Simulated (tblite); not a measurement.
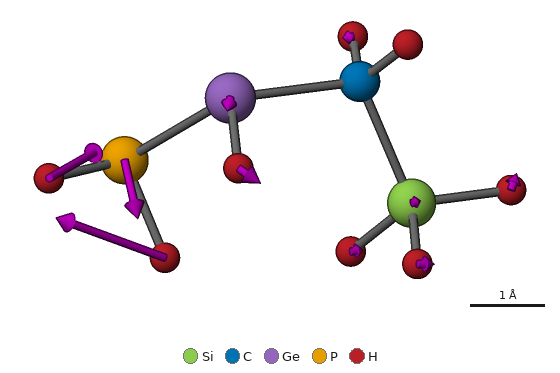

A relaxation of CH8GePSi (multiplicity 2). The starting structure is drawn; purple arrows show the displacements, at their true length. The two geometries are superimposed by the best rigid fit.

The picture is a ball-and-stick view, seen at a tilt.

Method: tblite 0.8.0, GFN2-xTB geometry optimisation, gas phase. 

Atoms of which element are displaced furthest, and by how much?

Hydrogen: up to 1.93 Å, against 0.92 Å for phosphorus.

What happened in the run?

After 110 geometry steps the energy has fallen by 0.388 eV. The atom that moves furthest after the best rigid fit is an H atom (1.93 Å). By element the largest moves are H 1.93 Å, P 0.92 Å, Ge 0.24 Å, Si 0.15 Å, C 0.08 Å. Among the contacts that change: H–P 1.455 → 1.389 Å, C–Ge 1.963 → 2.023 Å, Ge–P 2.294 → 2.341 Å, C–Si 1.858 → 1.900 Å. Bond angles that change, for instance: P–Ge–H 110.2° → 100.0°, C–Ge–H 109.4° → 100.9°, H–C–H 110.1° → 106.9°. Among other motions, groups turn about Ge–P by about 115°.

Run time: the GFN2-xTB geometry optimisation behind this (12 atoms in its input) took 0.54 s (wall time) on one thread of Arm Neoverse V2, with a peak memory of 0.18 GiB. The host was shared with other jobs, which can slow a run.
